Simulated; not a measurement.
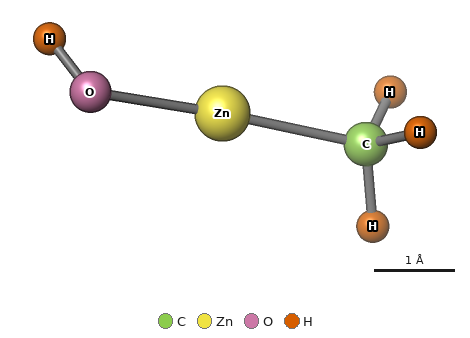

Figure 1. The input geometry (ball-and-stick view, seen at a tilt). Sticks mark near contacts. Bond lengths as drawn: C–H 1.09 Å, C–Zn 1.92 Å, H–O 0.96 Å and O–Zn 1.78 Å.

Geometry relaxation of CH$_{4}$OZn (charge +1)

- system: CH$_{4}$OZn, charge +1, multiplicity 2
- method: PBE0/def2-SVP, UKS

The geometry comes from this level: PBE0-D4/def2-TZVP. Figures and captions count atoms from 1; the log counts them from 0 in places.

### Input file
```yaml
basis:
  gaussian:
    orbitals: def2-SVP
crystal:
  periodic: [false, false, false]
  atoms:
    - {symbol: C, position_ang: [-0.984000, 0.656300, -0.330100]}
    - {symbol: Zn, position_ang: [0.573500, -0.400800, 0.047300]}
    - {symbol: O, position_ang: [2.028700, -1.399800, 0.276400]}
    - {symbol: H, position_ang: [-1.755800, 0.047700, -0.805700]}
    - {symbol: H, position_ang: [-0.734800, 1.481900, -0.999900]}
    - {symbol: H, position_ang: [-1.397000, 1.075000, 0.590000]}
    - {symbol: H, position_ang: [2.330400, -1.528500, 1.176300]}
total_charge: 1
magnetization:
  spin_polarized: true
  initial_magnetization: 1
hamiltonian:
  xc: {name: PBE0}
relax: {}
```

Command:
```bash
dft run job.yaml --threads 1 --pin off --max-ram 3480MiB --events-out events.jsonl --progress --plain --runs-dir runs
```

### Log
```
The last accepted step is kept in runs//last_step.txt (removed where the run ends without a failure and the disk answers)
Functional definition: PBE0
  name "PBE0"
  parameter a = 0.25
  parameter kappa = 0.804
  parameter beta = 0.06672455060314922
  exchange = (1 - a)*pbe_x(kappa = kappa, mu = beta*pi^2/3) + a*exact_x
  correlation = pbe_c(beta = beta)
836 factors; integrals over basis functions are off by at most 2.4e-4 eV
mean field evaluation 1: about -51513.2976 eV, gradient 8.3e1 eV
mean field evaluation 2: about -51398.0036 eV, gradient 1.6e2 eV
mean field evaluation 4: about -51534.3727 eV, gradient 3.4e1 eV
mean field evaluation 8: about -51539.3315 eV, gradient 5.4e-1 eV
mean field evaluation 16: about -51539.3913 eV, gradient 1.5e-3 eV
mean field evaluation 32: about -51539.5495 eV, gradient 5.9e-1 eV
mean field -51539.60842074 eV, -1894.0456746608 hartree, gradient 1.4e-5 eV, S^2 0.766827; 2 other end points of the search recorded, 0 dependent functions left out
the calculation of the forces begins
reference -51539.60845694 eV, -1894.0456759911 hartree; 24, 23 occupied and 55, 56 virtual orbitals, 836 factors
relax step   1: F+E_penalty+E_count = -51539.60842074 eV  Δ(F+E_penalty+E_count) = +0.000e0 eV  max|allowed force component| = 1.785e0 eV/Å  Δτ_max = 0.0000 Å  (111 SCF iters, accepted)
these checks for a lower state are left out or cut short: starts, cluster_reference, orbital_swaps, neighbouring_geometries, increment
836 factors; integrals over basis functions are off by at most 2.5e-4 eV
mean field -51539.85663635 eV, -1894.0547964162 hartree, gradient 8.8e-6 eV, S^2 0.768624; 0 other end points of the search recorded, 0 dependent functions left out
the calculation of the forces begins
reference -51539.85667144 eV, -1894.0547977057 hartree; 24, 23 occupied and 55, 56 virtual orbitals, 836 factors
relax step   2: F+E_penalty+E_count = -51539.85663635 eV  Δ(F+E_penalty+E_count) = -2.482e-1 eV  max|allowed force component| = 1.063e0 eV/Å  Δτ_max = 0.1261 Å  (51 SCF iters, accepted)
these checks for a lower state are left out or cut short: starts, cluster_reference, orbital_swaps, neighbouring_geometries, increment
836 factors; integrals over basis functions are off by at most 2.6e-4 eV
mean field -51539.92703934 eV, -1894.0573836784 hartree, gradient 1.8e-5 eV, S^2 0.771345; 0 other end points of the search recorded, 0 dependent functions left out
the calculation of the forces begins
reference -51539.92707295 eV, -1894.0573849135 hartree; 24, 23 occupied and 55, 56 virtual orbitals, 836 factors
relax step   3: F+E_penalty+E_count = -51539.92703934 eV  Δ(F+E_penalty+E_count) = -7.040e-2 eV  max|allowed force component| = 4.634e-1 eV/Å  Δτ_max = 0.1928 Å  (48 SCF iters, accepted)
these checks for a lower state are left out or cut short: starts, cluster_reference, orbital_swaps, neighbouring_geometries, increment
836 factors; integrals over basis functions are off by at most 2.5e-4 eV
mean field evaluation 64: about -51539.9389 eV, gradient 5.6e-4 eV
mean field -51539.93888585 eV, -1894.0578190296 hartree, gradient 2.1e-5 eV, S^2 0.770686; 0 other end points of the search recorded, 0 dependent functions left out
the calculation of the forces begins
reference -51539.93891968 eV, -1894.0578202730 hartree; 24, 23 occupied and 55, 56 virtual orbitals, 836 factors
relax step   4: F+E_penalty+E_count = -51539.93888585 eV  Δ(F+E_penalty+E_count) = -1.185e-2 eV  max|allowed force component| = 1.818e-1 eV/Å  Δτ_max = 0.0533 Å  (46 SCF iters, accepted)
these checks for a lower state are left out or cut short: starts, cluster_reference, orbital_swaps, neighbouring_geometries, increment
836 factors; integrals over basis functions are off by at most 2.5e-4 eV
mean field -51539.93280070 eV, -1894.0575954046 hartree, gradient 1.9e-5 eV, S^2 0.770021; 0 other end points of the search recorded, 0 dependent functions left out
the calculation of the forces begins
reference -51539.93283510 eV, -1894.0575966686 hartree; 24, 23 occupied and 55, 56 virtual orbitals, 836 factors
relax step   5: F+E_penalty+E_count = -51539.93280070 eV  Δ(F+E_penalty+E_count) = +6.085e-3 eV  max|allowed force component| = 2.441e-1 eV/Å  Δτ_max = 0.0886 Å  (48 SCF iters, rejected (line search))
these checks for a lower state are left out or cut short: starts, cluster_reference, orbital_swaps, neighbouring_geometries, increment
836 factors; integrals over basis functions are off by at most 2.5e-4 eV
mean field -51539.94490586 eV, -1894.0580402610 hartree, gradient 2.1e-5 eV, S^2 0.770201; 0 other end points of the search recorded, 0 dependent functions left out
the calculation of the forces begins
reference -51539.94494014 eV, -1894.0580415208 hartree; 24, 23 occupied and 55, 56 virtual orbitals, 836 factors
relax step   6: F+E_penalty+E_count = -51539.94490586 eV  Δ(F+E_penalty+E_count) = -6.020e-3 eV  max|allowed force component| = 6.878e-2 eV/Å  Δτ_max = 0.0431 Å  (46 SCF iters, accepted)
these checks for a lower state are left out or cut short: starts, cluster_reference, orbital_swaps, neighbouring_geometries, increment
836 factors; integrals over basis functions are off by at most 2.5e-4 eV
mean field -51539.94583114 eV, -1894.0580742645 hartree, gradient 2.2e-5 eV, S^2 0.769993; 0 other end points of the search recorded, 0 dependent functions left out
the calculation of the forces begins
reference -51539.94586558 eV, -1894.0580755300 hartree; 24, 23 occupied and 55, 56 virtual orbitals, 836 factors
relax step   7: F+E_penalty+E_count = -51539.94583114 eV  Δ(F+E_penalty+E_count) = -9.253e-4 eV  max|allowed force component| = 1.413e-2 eV/Å  Δτ_max = 0.0304 Å  (44 SCF iters, accepted)
these checks for a lower state are left out or cut short: starts, cluster_reference, orbital_swaps, neighbouring_geometries, increment
836 factors; integrals over basis functions are off by at most 2.5e-4 eV
mean field evaluation 96: about -51539.9460 eV, gradient 1.1e-3 eV
mean field -51539.94596283 eV, -1894.0580791041 hartree, gradient 1.1e-5 eV, S^2 0.770021; 0 other end points of the search recorded, 0 dependent functions left out
the calculation of the forces begins
reference -51539.94599728 eV, -1894.0580803698 hartree; 24, 23 occupied and 55, 56 virtual orbitals, 836 factors
relax step   8: F+E_penalty+E_count = -51539.94596283 eV  Δ(F+E_penalty+E_count) = -1.317e-4 eV  max|allowed force component| = 7.570e-3 eV/Å  Δτ_max = 0.0127 Å  (39 SCF iters, accepted)
836 factors; integrals over basis functions are off by at most 2.5e-4 eV
mean field evaluation 128: about -51539.9460 eV, gradient 3.2e-6 eV
```

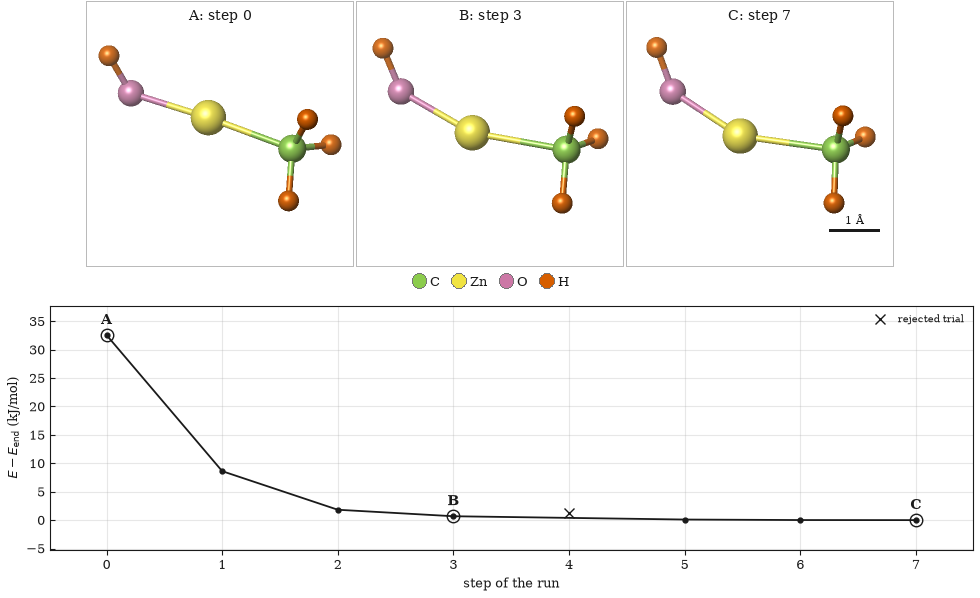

Figure 2. Frames of the relaxation (ball-and-stick view, seen at a tilt) above the curves, on which the letters mark them (the first geometry is step 0 here and step 1 in the log).

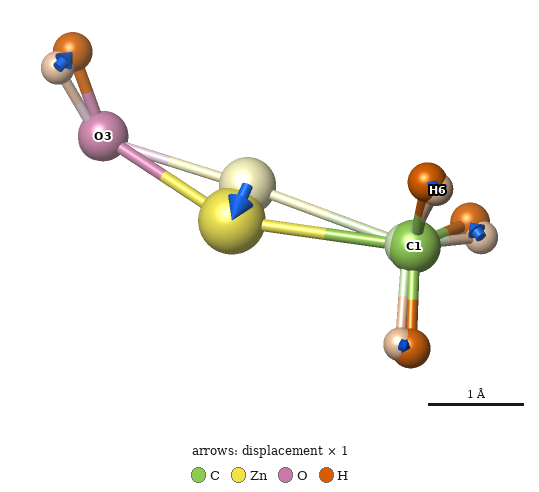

Figure 3. Start (faint) and end (solid) with the displacements as blue arrows, at true length (ball-and-stick view, seen at a tilt). The two geometries are laid on each other by the best rigid fit. Over 7 geometry steps the energy falls by 32.6 kJ/mol. The largest force component goes from 1.8 to 0.0076 eV/Å. The line search rejected the trial step at point 4 (counted from 0) and went back. Zn2 moves most after the best rigid fit: 0.43 Å. Largest moves by element: Zn 0.43 Å, H 0.25 Å, C 0.08 Å, O 0.06 Å. Among the contacts that change: C1–Zn2 1.920 → 2.016 Å, Zn2–O3 1.780 → 1.823 Å, O3–H7 0.958 → 0.974 Å, C1–H4 1.092 → 1.098 Å. Among the angles that change: C1–Zn2–O3 176.0° → 154.1°, Zn2–C1–H5 110.6° → 99.4°, Zn2–O3–H7 117.0° → 124.9°. (Atoms are counted from 1 in the order of the input.)

```
mean field -51539.94596283 eV, -1894.0580791041 hartree, gradient 1.1e-5 eV, S^2 0.770021; 3 other end points of the search recorded, 0 dependent functions left out
the calculation of the forces begins
reference -51539.94599728 eV, -1894.0580803698 hartree; 24, 23 occupied and 55, 56 virtual orbitals, 836 factors
Total energy: -51539.94599728 eV, -1894.0580803698 hartree
Atom 0 at    -1.052770     0.694060    -0.336515 Å, force    -0.004188     0.002856    -0.001448 eV/Å
Atom 1 at     0.796851    -0.083332    -0.142327 Å, force     0.001443    -0.000581     0.005782 eV/Å
Atom 2 at     1.989031    -1.383437     0.318458 Å, force     0.007570    -0.007322    -0.005825 eV/Å
Atom 3 at    -1.665921    -0.132888    -0.719070 Å, force    -0.000164    -0.000679     0.000111 eV/Å
Atom 4 at    -0.835969     1.492790    -1.065506 Å, force     0.000074    -0.000131     0.000728 eV/Å
Atom 5 at    -1.319977     1.039217     0.671530 Å, force     0.001348    -0.000735    -0.000558 eV/Å
Atom 6 at     2.149754    -1.694609     1.227730 Å, force    -0.006083     0.006590     0.001210 eV/Å
Dipole moment:    -0.191520     0.279818     0.159692 e Å
```

### Trajectory as extended XYZ (Å, eV, eV/Å), 8 frames, from step=1 to step=8
```
7
Properties=species:S:1:pos:R:3:forces:R:3 step=1 energy=-51539.60842
C    -0.9840    0.6563   -0.3301   -1.7851   0.6315  -0.1094
Zn    0.5735   -0.4008    0.0473   -0.4244   1.0115  -0.5480
O     2.0287   -1.3998    0.2764    0.6663  -0.7608  -0.3913
H    -1.7558    0.0477   -0.8057   -0.0174  -0.5339  -0.1110
H    -0.7348    1.4819   -0.9999    0.8000   0.1337  -0.3320
H    -1.3970    1.0750    0.5900    0.1688  -0.1063   0.5772
H     2.3304   -1.5285    1.1763    0.5918  -0.3757   0.9145
7
Properties=species:S:1:pos:R:3:forces:R:3 step=2 energy=-51539.85664
C    -1.0366    0.6819   -0.3369   -1.0628   0.2857  -0.0381
Zn    0.6191   -0.2940   -0.0019    0.1633   0.3487  -0.2760
O     2.0301   -1.4088    0.2883    0.1858  -0.2843   0.2096
H    -1.7649   -0.0085   -0.7964    0.1913  -0.0206   0.0588
H    -0.7161    1.4814   -1.0291    0.2243  -0.0908   0.0128
H    -1.3958    1.0704    0.6308    0.1513  -0.0902  -0.0114
H     2.3252   -1.5906    1.1995    0.1468  -0.1485   0.0441
7
Properties=species:S:1:pos:R:3:forces:R:3 step=3 energy=-51539.92704
C    -1.0797    0.6985   -0.3382   -0.1008  -0.0991   0.0130
Zn    0.7173   -0.1604   -0.1003    0.2655  -0.2180   0.0714
O     2.0362   -1.4036    0.3122   -0.1643   0.0763   0.4055
H    -1.7525   -0.0683   -0.7628    0.1704   0.1581   0.0745
H    -0.7488    1.4779   -1.0505   -0.1216  -0.0181   0.0604
H    -1.3744    1.0614    0.6611    0.0583  -0.0268  -0.1613
H     2.2629   -1.6736    1.2328   -0.1075   0.1276  -0.4634
7
Properties=species:S:1:pos:R:3:forces:R:3 step=4 energy=-51539.93889
C    -1.0672    0.6997   -0.3400   -0.0438   0.0094  -0.0550
Zn    0.7441   -0.1377   -0.1106    0.1818  -0.1158   0.0280
O     2.0237   -1.4021    0.3173   -0.1568   0.0949   0.1351
H    -1.7153   -0.0926   -0.7460    0.0703   0.0699   0.0326
H    -0.7980    1.4957   -1.0607   -0.0474  -0.0872   0.0870
H    -1.3525    1.0539    0.6619    0.0234  -0.0135  -0.0569
H     2.2261   -1.6850    1.2324   -0.0275   0.0422  -0.1708
7
Properties=species:S:1:pos:R:3:forces:R:3 step=5 energy=-51539.93280 accepted=F
C    -1.0699    0.7030   -0.3443    0.2441  -0.0629   0.1751
Zn    0.7979   -0.0813   -0.1224   -0.2088  -0.0091   0.0055
O     1.9397   -1.4200    0.3392    0.1227  -0.0385  -0.1561
H    -1.6776   -0.1171   -0.7386   -0.0503  -0.1238  -0.0396
H    -0.8303    1.4975   -1.0614    0.0213   0.1531  -0.1299
H    -1.3441    1.0446    0.6610   -0.0354   0.0207   0.0429
H     2.2452   -1.6949    1.2208   -0.0935   0.0605   0.1021
7
Properties=species:S:1:pos:R:3:forces:R:3 step=6 energy=-51539.94491
C    -1.0595    0.6978   -0.3383   -0.0234  -0.0067  -0.0104
Zn    0.7714   -0.1069   -0.1233    0.0688  -0.0272   0.0131
O     2.0014   -1.3879    0.3204   -0.0378   0.0199   0.0007
H    -1.6843   -0.1169   -0.7295    0.0074   0.0112   0.0040
H    -0.8198    1.4930   -1.0647   -0.0036  -0.0098   0.0063
H    -1.3381    1.0504    0.6640    0.0042  -0.0031   0.0032
H     2.1898   -1.6977    1.2256   -0.0156   0.0156  -0.0168
7
Properties=species:S:1:pos:R:3:forces:R:3 step=7 energy=-51539.94583
C    -1.0546    0.6949   -0.3373   -0.0090   0.0061  -0.0076
Zn    0.7909   -0.0882   -0.1371    0.0062  -0.0024   0.0055
O     1.9898   -1.3844    0.3200    0.0119  -0.0111  -0.0074
H    -1.6713   -0.1288   -0.7219    0.0075   0.0055   0.0019
H    -0.8319    1.4931   -1.0657   -0.0035  -0.0104   0.0086
H    -1.3243    1.0416    0.6695    0.0010   0.0000  -0.0007
H     2.1623   -1.6964    1.2269   -0.0141   0.0123  -0.0003
7
Properties=species:S:1:pos:R:3:forces:R:3 step=8 energy=-51539.94596
C    -1.0528    0.6941   -0.3365   -0.0042   0.0029  -0.0014
Zn    0.7969   -0.0833   -0.1423    0.0014  -0.0006   0.0058
O     1.9890   -1.3834    0.3185    0.0076  -0.0073  -0.0058
H    -1.6659   -0.1329   -0.7191   -0.0002  -0.0007   0.0001
H    -0.8360    1.4928   -1.0655    0.0001  -0.0001   0.0007
H    -1.3200    1.0392    0.6715    0.0013  -0.0007  -0.0006
H     2.1498   -1.6946    1.2277   -0.0061   0.0066   0.0012
```

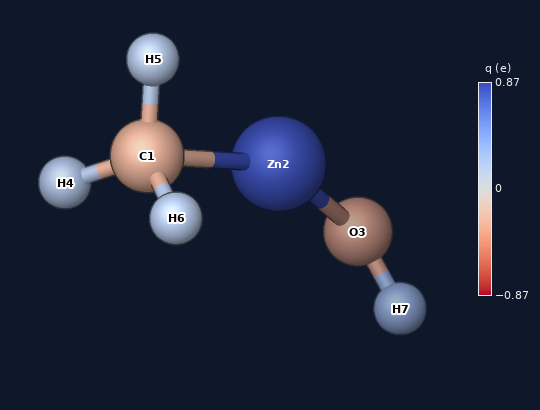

Figure 4. Mulliken charges, as the colour of each atom (ball-and-stick view, seen at a tilt; atoms are numbered from 1 in the order of the input). By element: C −0.27, Zn +0.83, O −0.33 and H +0.16 to +0.26 e.

### Key numbers

```tsv
quantity	value
outcome	converged
total energy	−1894.058080 hartree
basis functions	79
largest force	0.012 eV/Å
⟨S²⟩	0.770
SCF solution under orbital rotations	stable
hardware	1 thread of Arm Neoverse V2, 24 GiB of memory available, shared host
wall time	57 s
peak memory	0.22 GiB
```
